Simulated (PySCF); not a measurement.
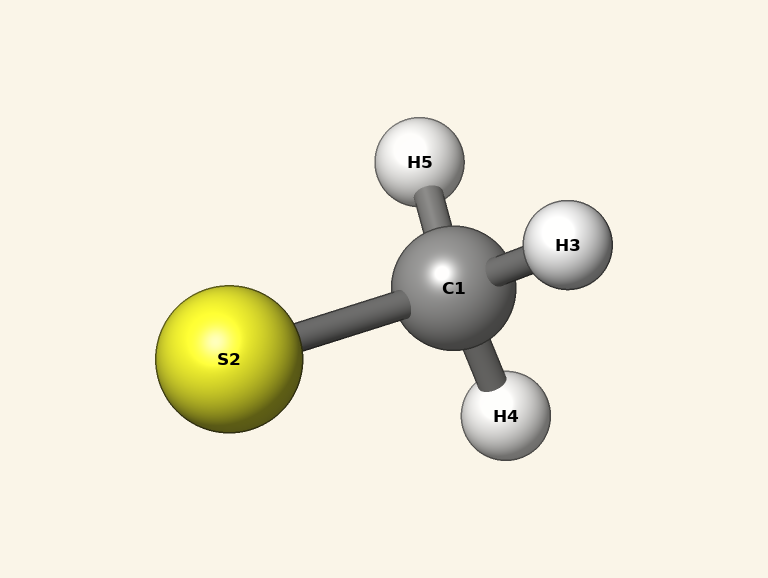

Charge 0, doublet. The geometry was computed by an optimisation with GFN2-xTB. No frequency run is at hand to confirm it as a minimum. Computed with UKS B3LYP, pcH-1 on C H S, non-relativistic (PySCF 2.14.0). The run warned: orbitally degenerate or nearly so: second-order g, spin-orbit hyperfine and D do not apply. Fermi-contact and spin-dipolar terms alone, no spin-orbit part.

Which nucleus has the largest dipolar (anisotropic) hyperfine coupling?

Answer. 33S at S2: principal values −89.3, −88.4, 177.7 MHz.

List the isotropic and dipolar parts for the nuclei with the largest dipolar parts, one of each equivalent set.

| atom | isotope | a_iso (MHz) | dipolar part (MHz) |
| --- | --- | --- | --- |
| S2 | 33S | 16.3 | −89.3, −88.4, 177.7 |
| H3 | 1H | 110.2 | −5.8, −2.1, 7.9 |
| C1 | 13C | −16.7 | −3.4, −1.5, 4.9 |

Cost: the PySCF run behind this (5 atoms in its input) took 6.5 s on one thread (processor not recorded).
